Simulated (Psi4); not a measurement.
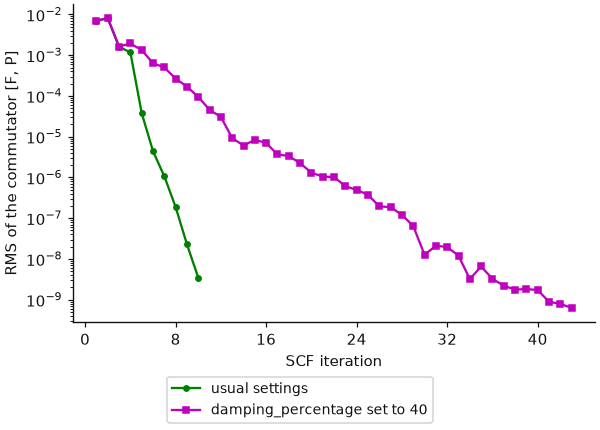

Two SCF runs that differ in one setting.
System: C2H (charge −1).
Method: RKS B97-3, cc-pCVTZ in Psi4.

How did each SCF end?

Answer. “usual settings” converged in 10 iterations. “damping_percentage set to 40” converged in 43 iterations. Damping keeps part of the old density at each step, which slows an SCF that didn't need it. Both end at the same energy within 1 meV.

Timing: of two timed runs behind this (inputs of 3 atoms), the shorter needed 13 s of wall time and the longer 22 s, on one thread of Intel Xeon Platinum 8488C (Sapphire Rapids). The hosts were shared with other jobs, which can slow a run.
